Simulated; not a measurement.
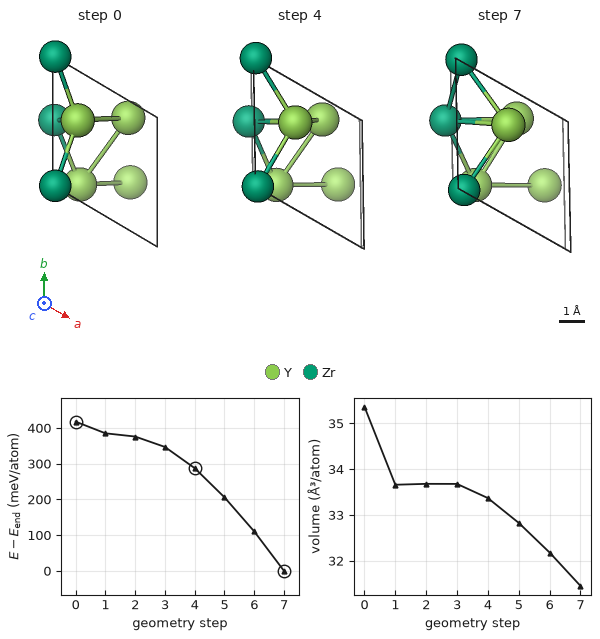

Frames of a relaxation of solid Y₂Zr (built on the fluorite_225 type) (coarse preliminary run), marked on the history of the run. Style: ball-and-stick. Shown: the cell of the calculation, reduced to other axes, along the c axis. Lengths and directions refer to the drawn axes.

The calculation used DFT PBE, scalar-relativistic, plane waves, PAW. Set-up: plane-wave cutoff 420 eV; k-point mesh 6 × 6 × 6; occupations gaussian; smearing width 0.1 eV; no spin polarisation; cell and atoms relaxed; force threshold 0.015 eV/Å; at most 120 steps.

What happens along the run?

The run was cut off at its time limit before the relaxation converged, so the last structure is only a point on the way. The atom that moves furthest relative to the cell is a Y atom (1.09 Å roughly along [3 1 1]). By element the largest moves are Y 1.09 Å, Zr 0.92 Å. The drawn cell changes as follows: a 5.254 → 5.488 Å (+4.5 %), b 5.378 → 5.423 Å (+0.8 %), c 9.088 → 7.475 Å (−17.8 %), α 90.1° → 92.0°, β 106.3° → 99.2°, γ 119.2° → 119.9°; the volume changes by −11.1 %. Near-neighbour distances that change, for instance: Zr–Zr 4.996 → 3.333 Å, Y–Zr 3.137 → 3.703 Å, Y–Zr 3.438 → 2.945 Å, Y–Y 3.916 → 3.479 Å. New near contacts form: Zr–Zr (5.00 → 3.33 Å). The space group stays P1 (No. 1). Over 7 geometry steps the energy falls by 418 meV per atom. The largest force component goes from 0.65 to 1.4 eV/Å. The pressure goes from −1.35 to −1.54 GPa. The run took 16 min on 1 thread of Arm Neoverse V1, on a shared host, peak memory 0.99 GiB. From step 0 to 4: a Y atom moves most (0.64 Å), volume −5.6 %, energy −130 meV per atom. From step 4 to 7: a Zr atom moves most (0.49 Å), volume −5.7 %, energy −288 meV per atom.
